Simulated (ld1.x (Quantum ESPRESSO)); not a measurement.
# Probing ld1.x with odd inputs (Al, ultrasoft), part 2 of 2

Aim: generate and test a potential, then make single odd or senseless changes to its input and see how the program answers each.

ld1.x (Quantum ESPRESSO) 7.5; PBE, scalar-relativistic. The steps go on from the part before.

**4. Does it scatter like the atom?**

Taken from the files of the generation run. The phase is arctan(r·u′/u) with u = r·R, unwrapped, with energies in Ry. A pole is an energy at which the radial function vanishes at the test radius. The pseudo phase is shifted by a multiple of π to meet the all-electron one at the reference energy. Levels narrower than the energy grid can be missing from the poles. Left out: s, where the overlap operator is not positive , so their phases aren't trusted. The last column is the largest difference on the grid between −1 and +1 Ry.

| channel | radius (bohr) | reference (Ry) | poles AE | poles PS | window around the reference with phases within 0.05 rad (Ry) | largest difference near zero (rad) |
| --- | --- | --- | --- | --- | --- | --- |
| p | 1.30 | -0.42 | -4.80 | -4.80 | the whole range | 0.000 |

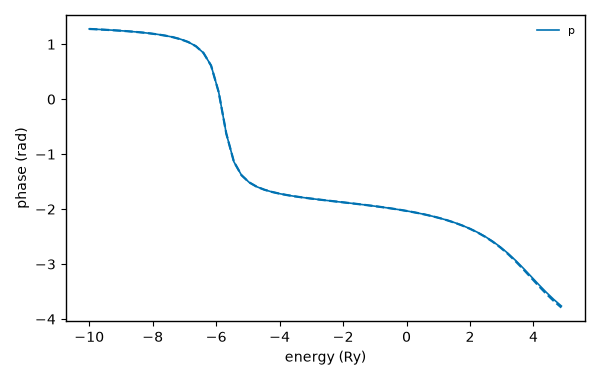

All-electron (solid) and pseudo (dashed) phases against energy.

**5. Plane-wave convergence, by spherical Bessel functions**

A separate test, outside the generator: the pseudo-atom's Hamiltonian at the reference potential is diagonalised in spherical Bessel functions j_l(qr) that vanish at 20 bohr, with q² up to the cutoff.

No cutoffs are read. The overlap operator is not positive in s (lowest eigenvalue -0.229), so the test is not defined there. The ghost test is not conclusive.

**6. Changed on purpose: Latter correction switched on**

Contents of Al.in:

```
 &input
   title='Al', zed=13., rel=1, dft='PBE', iswitch=3, latt=1,
   config='[Ne] 3s2 3p0.5',
   nld=2, rlderiv=1.30, eminld=-10.0, emaxld=5.0, deld=0.04
 /
 &inputp
   pseudotype=3, tm=.true., lloc=-1, rcloc=0.90,
   nlcc=.true.,
   which_augfun='PSQ', rmatch_augfun_nc=.true.,
   file_pseudopw='Al.UPF', file_wfcaegen='ae.wfc', file_wfcncgen='nc.wfc', file_beta='beta', file_chi='chi', file_wfcusgen='us.wfc'
 /
4
2S  1  0   2.00   0.00  0.90  1.20  0.0
3S  2  0   2.00   0.00  0.90  1.20  0.0
2P  2  1   6.00   0.00  0.90  1.10  0.0
3P  3  1   0.50   0.00  0.90  1.10  0.0
 &test
   configts(1)='2s2 2p6 3s2 3p0.5'
 /
```

The run is started by

```
$ ld1.x < Al.in > Al.out
```

What the program wrote to Al.out (without the banner and most projector matrices):

```text
[... the first 61 lines are left out ...]

     [... the all-electron block is printed once more ...]


     Computing logarithmic derivative in   1.30515
     Computing logarithmic derivative in   1.30515
     Computing the partial wave expansion
     R is outside the sphere for l=    0 j= 0.00
     R is outside the sphere for l=    0 j= 0.00
     R is outside the sphere for l=    1 j= 0.00
     R is outside the sphere for l=    1 j= 0.00

     ---------------------- Testing the pseudopotential ----------------------

     Al
     scalar relativistic calculation

     atomic number is 13.00   valence charge is 11.00
     dft =PBE   lsd =0 sic =0 latt =1  beta=0.20 tr2=1.0E-14
     mesh =1135 r(mesh) = 100.48924 xmin = -7.00 dx = 0.01250

     n l     nl             e AE (Ry)        e PS (Ry)    De AE-PS (Ry)
     1 0     2S   1( 2.00)       -8.33383       -8.33374       -0.00009
     2 1     2P   1( 6.00)       -5.50302       -5.50293       -0.00009
     2 0     3S   1( 2.00)       -0.90961       -0.90960       -0.00001
     3 1     3P   1( 0.50)       -0.55062       -0.55061       -0.00001

     eps = 3.6E-16  iter =  6

     Etot =    -485.358188 Ry,    -242.679094 Ha,   -6603.634555 eV
     Etotps =  -168.126315 Ry,     -84.063157 Ha,   -2287.475042 eV

     Ekin =      45.403680 Ry,      22.701840 Ha,     617.748537 eV
     Encl =    -325.029137 Ry,    -162.514569 Ha,   -4422.246698 eV
     Ehrt =     116.248650 Ry,      58.124325 Ha,    1581.643452 eV
     Ecxc =     -26.129092 Ry,     -13.064546 Ha,    -355.504406 eV
     (Ecc =      -5.403288 Ry,      -2.701644 Ha,     -73.515479 eV)
     Epseu=      21.379585 Ry,      10.689793 Ha,     290.884074 eV

     ---------------------- End of pseudopotential test ----------------------
```

Run time: 0.9 s. Hardware: 1 thread, shared host.

The program runs through. The occupied levels of its test differ from the all-electron ones by at most 0.00009 Ry, against 0.00010 Ry before the change. Levels of the reference alone can't show what the change does to scattering or transferability.

**7. Odd change: mesh start xmin=-3.0**

Contents of Al.in:

```
 &input
   title='Al', zed=13., rel=1, dft='PBE', iswitch=3, xmin=-3.0,
   config='[Ne] 3s2 3p0.5',
   nld=2, rlderiv=1.30, eminld=-10.0, emaxld=5.0, deld=0.04
 /
 &inputp
   pseudotype=3, tm=.true., lloc=-1, rcloc=0.90,
   nlcc=.true.,
   which_augfun='PSQ', rmatch_augfun_nc=.true.,
   file_pseudopw='Al.UPF', file_wfcaegen='ae.wfc', file_wfcncgen='nc.wfc', file_beta='beta', file_chi='chi', file_wfcusgen='us.wfc'
 /
4
2S  1  0   2.00   0.00  0.90  1.20  0.0
3S  2  0   2.00   0.00  0.90  1.20  0.0
2P  2  1   6.00   0.00  0.90  1.10  0.0
3P  3  1   0.50   0.00  0.90  1.10  0.0
 &test
   configts(1)='2s2 2p6 3s2 3p0.5'
 /
```

The run is started by

```
$ ld1.x < Al.in > Al.out
```

The output, Al.out (without the banner and most projector matrices):

```text
[... the first 39 lines are left out ...]
     --------------------- Generating US pseudopotential ---------------------

      Generating local potential from pseudized AE potential:
      Matching radius rcloc =   0.9000

      Local pseudo, rcloc= 0.891 Estimated cut-off energy=    29.99 Ry

      Computing core charge for nlcc:

       r > 0.17 : true rho core
       r < 0.17 : rho core = a sin(br)/r    a=  59.49  b=  14.45

      Integrated core pseudo-charge :   1.14
      Wfc-us  2S rcutus= 1.203  Estimated cut-off energy=    37.29 Ry
      Wfc-us  3S rcutus= 1.203  Estimated cut-off energy=    78.74 Ry
      Wfc-us  2P rcutus= 1.089  Estimated cut-off energy=    69.71 Ry
           1         816         815   100.48923853765868

 %%%%%%%%%%%%%%%%%%%%%%%%%%%%%%%%%%%%%%%%%%%%%%%%%%%%%%%%%%%%%%%%%%%%%%%%%%%%%%
     Error in routine compute_chi (1):
     n is too large
 %%%%%%%%%%%%%%%%%%%%%%%%%%%%%%%%%%%%%%%%%%%%%%%%%%%%%%%%%%%%%%%%%%%%%%%%%%%%%%

     stopping ...
```

Run time: 0.56 s. Hardware: 1 thread, shared host.

The program stops during the generation: "compute_chi: n is too large". The reason: the routine that builds χ = (ε − T − V_loc)φ ran off the radial mesh.

**8. Changed on purpose: mesh end rmax=20.0**

Contents of Al.in:

```
 &input
   title='Al', zed=13., rel=1, dft='PBE', iswitch=3, rmax=20.0,
   config='[Ne] 3s2 3p0.5',
   nld=2, rlderiv=1.30, eminld=-10.0, emaxld=5.0, deld=0.04
 /
 &inputp
   pseudotype=3, tm=.true., lloc=-1, rcloc=0.90,
   nlcc=.true.,
   which_augfun='PSQ', rmatch_augfun_nc=.true.,
   file_pseudopw='Al.UPF', file_wfcaegen='ae.wfc', file_wfcncgen='nc.wfc', file_beta='beta', file_chi='chi', file_wfcusgen='us.wfc'
 /
4
2S  1  0   2.00   0.00  0.90  1.20  0.0
3S  2  0   2.00   0.00  0.90  1.20  0.0
2P  2  1   6.00   0.00  0.90  1.10  0.0
3P  3  1   0.50   0.00  0.90  1.10  0.0
 &test
   configts(1)='2s2 2p6 3s2 3p0.5'
 /
```

The run is started by

```
$ ld1.x < Al.in > Al.out
```

Output in Al.out (without the banner and most projector matrices):

```text
[... the first 61 lines are left out ...]

     [... the all-electron block is printed once more ...]


     Computing logarithmic derivative in   1.30515
     Computing logarithmic derivative in   1.30515
     Computing the partial wave expansion
     R is outside the sphere for l=    0 j= 0.00
     R is outside the sphere for l=    0 j= 0.00
     R is outside the sphere for l=    1 j= 0.00
     R is outside the sphere for l=    1 j= 0.00

     ---------------------- Testing the pseudopotential ----------------------

     Al
     scalar relativistic calculation

     atomic number is 13.00   valence charge is 11.00
     dft =PBE   lsd =0 sic =0 latt =0  beta=0.20 tr2=1.0E-14
     mesh =1005 r(mesh) =  19.78750 xmin = -7.00 dx = 0.01250

     n l     nl             e AE (Ry)        e PS (Ry)    De AE-PS (Ry)
     1 0     2S   1( 2.00)       -8.23211       -8.23200       -0.00010
     2 1     2P   1( 6.00)       -5.40112       -5.40102       -0.00010
     2 0     3S   1( 2.00)       -0.81538       -0.81537       -0.00002
     3 1     3P   1( 0.50)       -0.41902       -0.41901       -0.00002

     eps = 3.9E-16  iter =  6

     Etot =    -485.217152 Ry,    -242.608576 Ha,   -6601.715674 eV
     Etotps =  -167.976326 Ry,     -83.988163 Ha,   -2285.434337 eV

     Ekin =      46.274119 Ry,      23.137060 Ha,     629.591463 eV
     Encl =    -326.099205 Ry,    -163.049603 Ha,   -4436.805715 eV
     Ehrt =     117.191354 Ry,      58.595677 Ha,    1594.469602 eV
     Ecxc =     -26.204599 Ry,     -13.102299 Ha,    -356.531730 eV
     (Ecc =      -5.403379 Ry,      -2.701690 Ha,     -73.516718 eV)
     Epseu=      20.862005 Ry,      10.431003 Ha,     283.842042 eV

     ---------------------- End of pseudopotential test ----------------------
```

Run time: 0.85 s. Hardware: 1 thread, shared host.

The program runs through. The occupied levels of its test differ from the all-electron ones by at most 0.00010 Ry, against 0.00010 Ry before the change. The energy of the pseudo-atom is unchanged too, so the change had no effect.

**9. Results**

The summary covers parts 1 to 2.

The unchanged input:

| quantity | value |
| --- | --- |
| cutoffs | not determined |
| bound ghosts | not determined |
| largest test error (AE − PS) | -202 meV, for 2s1 2p6 3s2 3p1 |
| largest phase difference near zero energy, channels read | 0.000 rad |
| lowest eigenvalue of the overlap (Bessel basis) | -0.229 (s) |
| density cutoff estimated by the generator | 347 Ry |

| odd change | end |
| --- | --- |
| Latter correction switched on | ran through |
| mesh start xmin=-3.0 | stopped |
| mesh end rmax=20.0 | ran through |

The unchanged input by itself. The overlap operator is not positive definite in s, so a plane-wave run would break down once the basis is large enough. The worst unpolarised test, 2s1 2p6 3s2 3p1, is off by 202 meV on 118.6 eV; by total energies transferability rates as fair for so large an energy. That test lies far up in energy; among those under 40 eV, nearer to bonding, the largest error is 13 meV. Freezing the core alone would shift it much less, so the error comes from the pseudisation. No cutoffs are read. Ghosts could not be judged.

2 of the 3 changed inputs ran to the end; their files were not put through the further tests.
